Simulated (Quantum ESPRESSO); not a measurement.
# Band structure of HfO₂

A single layer of HfO₂ with a hexagonal cell, 2.3 Å from its lowest to its highest nuclei, with a = 3.111 Å in the plane. The bands below were computed with PBE in Quantum ESPRESSO (a plane-wave cutoff of 980 eV). Dots are the computed points. Zero is the top of the valence band.

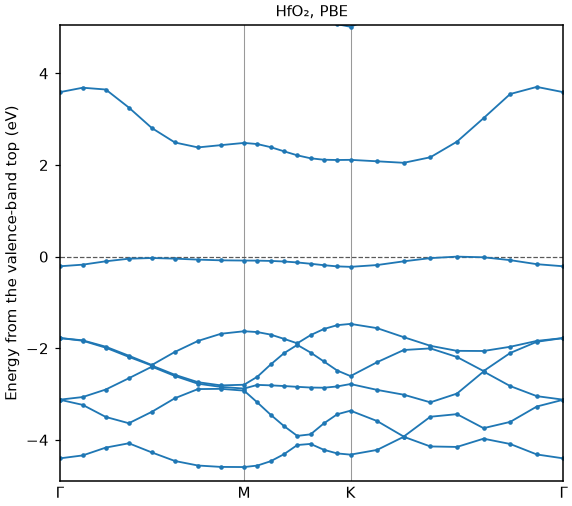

## Questions

1. Where on the path is the highest filled state?
2. Where is the bottom of the conduction band?
3. Is the gap on this path direct, and how large is it?

## Answers

1. Between K and Γ (about 50 % of the way from K).
2. Between K and Γ (about 25 % of the way from K).
3. Indirect, 2.05 eV; the smallest vertical gap is 2.15 eV.

Gaps from PBE tend to fall short of measured ones, often by a third or more. Spin–orbit coupling is left out.

Wall times in the study that this comes from, which may hold more runs than are used here (Quantum ESPRESSO's pw.x, PBE, HfO2, 3 atoms, cutoff 72 Ry), all on 4 MPI ranks of Arm Neoverse V2, shared host:

| run | k-mesh | wall time |
| --- | --- | --- |
| SCF | 12×12×1 | 12 s |
| bands at fixed density | – | 5.5 s |

Each time is that of one step. Some steps read the files of earlier runs, which need not all be listed here.

[This study's Quantum ESPRESSO runs used version 7.5.]
